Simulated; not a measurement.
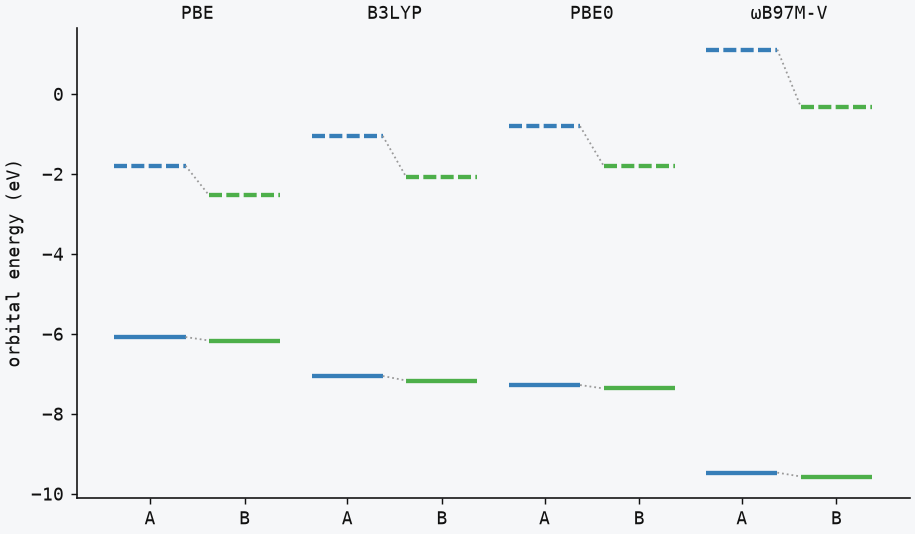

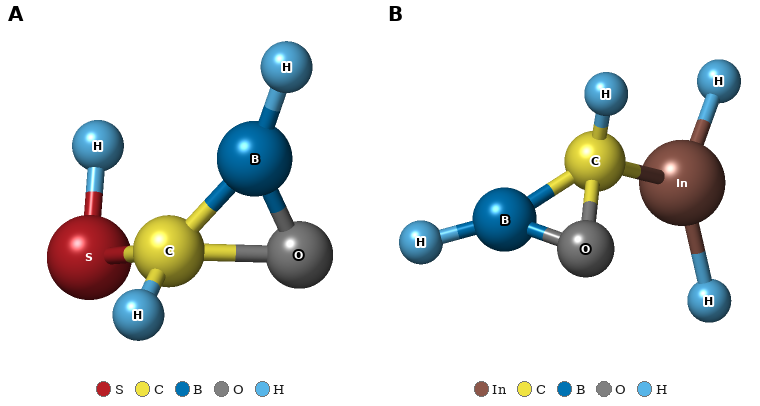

One change: A, CH₃BOS (SMILES S[C@@H]1BO1), becomes B, CH₄BInO (SMILES [InH2][C@H]1BO1). SH on C is replaced by InH₂. HOMO (solid) and LUMO (dashed) computed in def2-TZVPP at PBE0-D4/def2-TZVP geometries, both minima by their frequencies, gas phase. Empty levels above zero depend strongly on the basis.

**What does the change do to HOMO and LUMO?**

PBE: the HOMO falls by 0.09 eV, the LUMO falls by 0.75 eV, and the separation goes from 4.29 to 3.63 eV. B3LYP: the HOMO falls by 0.11 eV, the LUMO falls by 1.04 eV, and the separation goes from 6.01 to 5.08 eV. PBE0: the HOMO falls by 0.09 eV, the LUMO falls by 0.99 eV, and the separation goes from 6.48 to 5.57 eV. ωB97M-V: the HOMO falls by 0.10 eV, the LUMO falls by 1.44 eV, and the separation goes from 10.58 to 9.24 eV.

**Do the functionals agree on the effect?**

They agree on the direction for both levels; the HOMO shift lies between −0.11 and −0.09 eV and the LUMO shift between −1.44 and −0.75 eV, while the separations themselves differ by up to 6.3 eV between functionals.

Caveats: core potentials past krypton; spin-orbit coupling is left out, and with In it can shift these values.
